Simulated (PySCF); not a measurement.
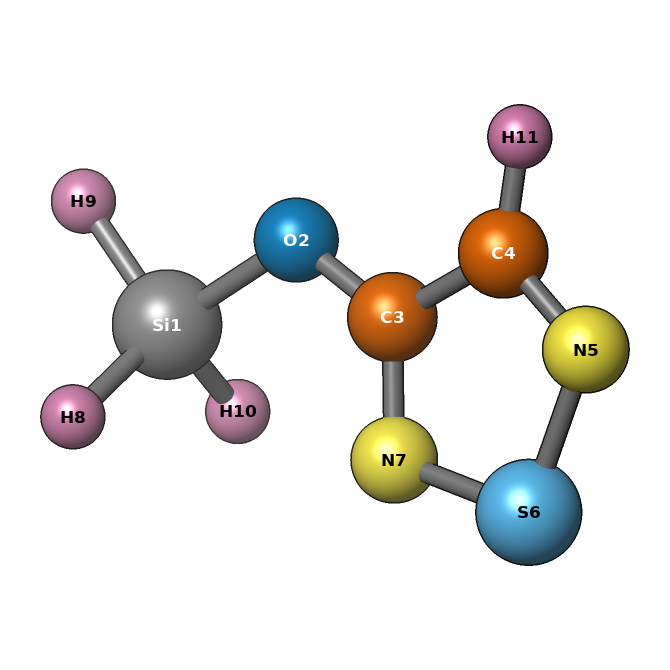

The geometry was computed by an optimisation with PBE0-D3(BJ)/def2-SVP. No frequency run is at hand to confirm it as a minimum. Method: delta-SCF UKS PBE, pcX-2 on the ionised atom, pcseg-1 elsewhere, spin-free X2C (PySCF 2.14.0).

Give the core-electron binding energies (to vacuum; p and d levels without spin–orbit splitting) of Si1 1s, Si1 2p, O2 1s, C3 1s, C4 1s, N5 1s, S6 1s, S6 2p, N7 1s.

```tsv
atom	level	binding energy (eV)
Si1	1s	1844.4
Si1	2p	107.4
O2	1s	538.1
C3	1s	292.5
C4	1s	290.8
N5	1s	404.7
S6	1s	2475.0
S6	2p	170.7
N7	1s	404.4
```

Run time: the PySCF run behind this (11 atoms in its input) took 37 s (wall time) on one thread of Arm Neoverse V1, with a peak memory of 0.69 GiB. The host was shared with other jobs, which can slow a run.
